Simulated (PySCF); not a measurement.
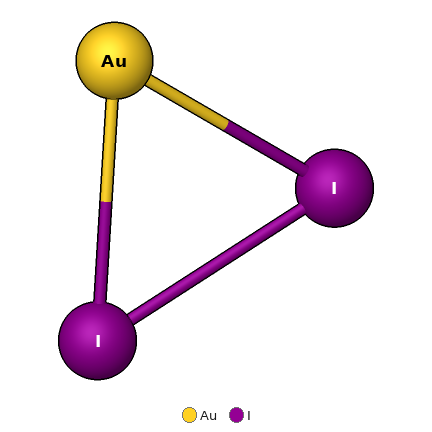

State: charge +1, singlet. Harmonic vibrations computed with RKS-based PBE0, Au def2-SVP with ECP60, I def2-SVP with ECP28; scalar-relativistic core potentials; density fitting (PySCF 2.14.0) at a stationary point of the same level.

Q: How many imaginary frequencies does it have?

A: A minimum: no imaginary frequency, and the lowest mode lies at 36 cm⁻¹.

Q: How many vibrational modes are there, and where do they lie?

A: 3 modes: 36, 88, 200 cm⁻¹.

This isn't the lowest structure that the search found: a triplet minimum of D∞h symmetry lies 29 kJ/mol lower at the level of the geometry.

Run time: one of the runs behind this, made with PySCF (3 atoms in its input), took 18 s (wall time) on 4 threads (processor not recorded).
